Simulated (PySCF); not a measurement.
## NMR shielding calculation, with input and output: Si2H6O

- system: Si2H6O (disiloxane)
- method: GIAO PBE0/pcSseg-1 NMR shielding, non-relativistic, IEF-PCM chloroform (PySCF 2.14.0)

The geometry comes from this level: GFN2-xTB, MD frame at 12300 fs, 300 K. Figures and captions count atoms from 1; the log counts them from 0 in places.

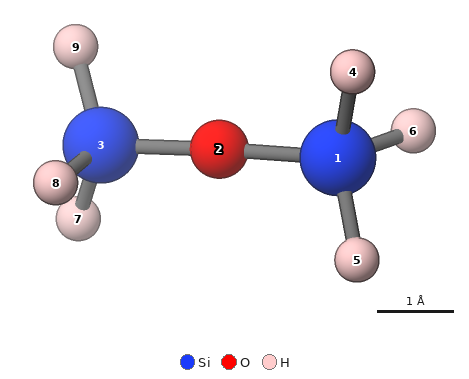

Figure 1. The input geometry (ball-and-stick view, seen at a tilt; atoms are numbered from 1 in the order of the input). Bond lengths as drawn: H–Si 1.40 to 1.52 Å and O–Si 1.62 to 1.66 Å.

## The input
```
{"job": {"kind": "nmr", "xc": "PBE0", "basis": "pcSseg-1", "pop": false, "solvent": "chloroform"}, "charge": 0, "multiplicity": 1}
Si    -1.367341    -4.398996     2.283528
O     -0.223932    -4.079908     3.445570
Si     0.787586    -3.695526     4.647004
H     -2.278576    -5.474378     2.856423
H     -1.924587    -3.161040     1.833610
H     -0.887767    -5.091796     1.138651
H      1.829006    -2.751162     4.177581
H     -0.108204    -2.969919     5.515416
H      1.379066    -4.864871     5.151853
```

The first line tells a small driver script what to run in PySCF; the rest is the geometry in Å.

Run on 1 CPU thread, shared host.

Launch command:
```bash
OMP_NUM_THREADS=1 python <driver script> task.json out
```

## Output
```
coarse grid: 8056 points
cycle   1  E = -657.3791581623  dE =  8.286e-02  |g| = 7.337e-01  |ddm| = 2.627e+00
cycle   2  E = -657.1892492773  dE =  1.899e-01  |g| = 1.235e+00  |ddm| = 1.518e+00
cycle   3  E = -657.4710543429  dE = -2.818e-01  |g| = 5.617e-02  |ddm| = 1.101e+00
cycle   4  E = -657.4716872425  dE = -6.329e-04  |g| = 1.308e-02  |ddm| = 6.511e-02
cycle   5  E = -657.4717113224  dE = -2.408e-05  |g| = 9.847e-04  |ddm| = 1.400e-02
cycle   6  E = -657.4717116010  dE = -2.785e-07  |g| = 1.466e-04  |ddm| = 1.715e-03
final grid: 67296 points
cycle   7  E = -657.4976131814  dE = -4.990e-06  |g| = 6.246e-03  |ddm| = 8.284e-03
cycle   8  E = -657.4976032649  dE =  9.917e-06  |g| = 9.782e-03  |ddm| = 9.935e-03
cycle   9  E = -657.4976193546  dE = -1.609e-05  |g| = 2.598e-04  |ddm| = 6.401e-03
cycle  10  E = -657.4976193659  dE = -1.126e-08  |g| = 2.776e-05  |ddm| = 2.295e-04
cycle  11  E = -657.4976193660  dE = -1.082e-10  |g| = 4.687e-06  |ddm| = 3.700e-05
```

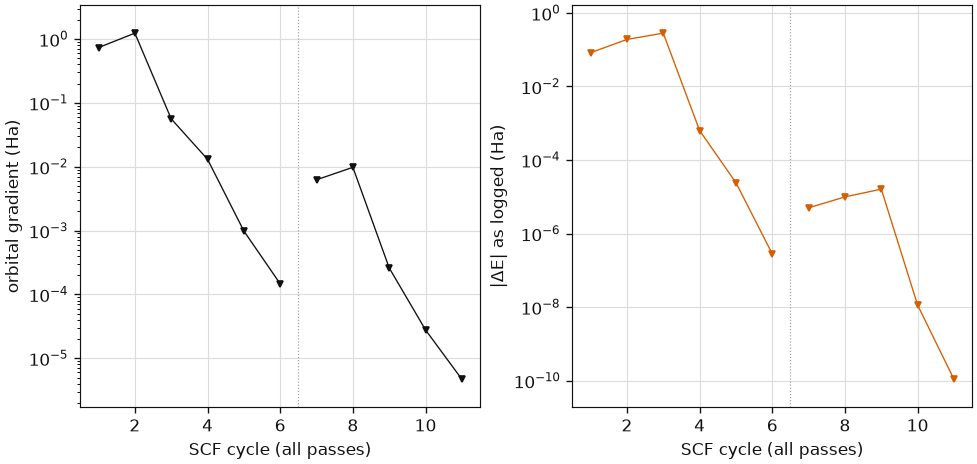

Figure 2. Convergence of the self-consistent field: orbital gradient and size of the energy change against the SCF cycle. The dotted line marks the change from a coarse to the final integration grid. The first 6 cycles use a coarse grid, the final grid takes over at cycle 7, and the field converges after 11 cycles in all.

```
converged SCF energy = -657.4976193660

GIAO shielding tensors (ppm)
atom      isotropic    diamagn.    paramagn.     s11        s22        s33       span
  0 Si     391.752     877.780    -486.028    338.723    349.781    486.753    148.029
  1 O      353.465     397.367     -43.902    261.308    394.242    404.844    143.536
  2 Si     390.090     880.371    -490.281    343.033    360.509    466.728    123.694
  3 H       25.917      24.900       1.016     22.767     24.597     30.386      7.619
  4 H       26.895      32.389      -5.495     23.461     25.162     32.061      8.600
  5 H       27.115      30.512      -3.398     24.143     25.517     31.684      7.542
  6 H       26.491      31.954      -5.463     23.447     25.046     30.981      7.534
  7 H       26.634      29.258      -2.624     22.919     25.229     31.753      8.834
  8 H       27.213      26.950       0.262     23.701     25.559     32.378      8.677
```

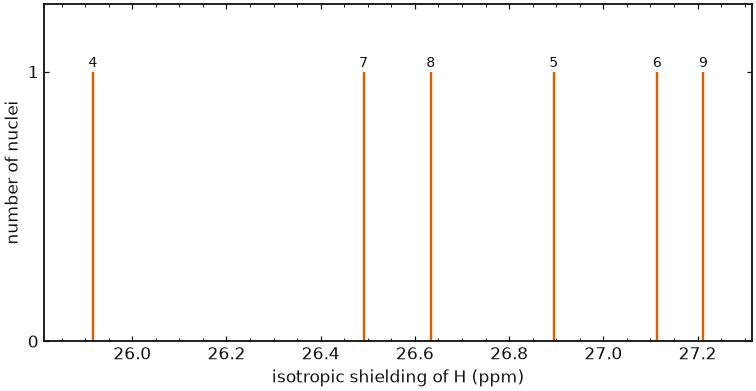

Figure 3. Isotropic shieldings of the hydrogen nuclei in this fixed geometry, labelled by atom number; shielding grows to the right, so chemical shift grows to the left. The least shielded is H4 (25.9 ppm), the most shielded H9 (27.2 ppm).

## Results in brief

```tsv
quantity	value
outcome	converged
total energy	−657.497619 hartree
HOMO	−8.31 eV
LUMO	0.17 eV
dipole moment	0.14 D
isotropic shielding, Si	390.1 to 391.8 ppm
isotropic shielding, O	353.5 ppm
isotropic shielding, H	25.9 to 27.2 ppm
wall time	3.8 s
peak memory	0.46 GiB
```

Hardware: one thread of Intel Xeon at 2.6 GHz. The machine was shared with other jobs.
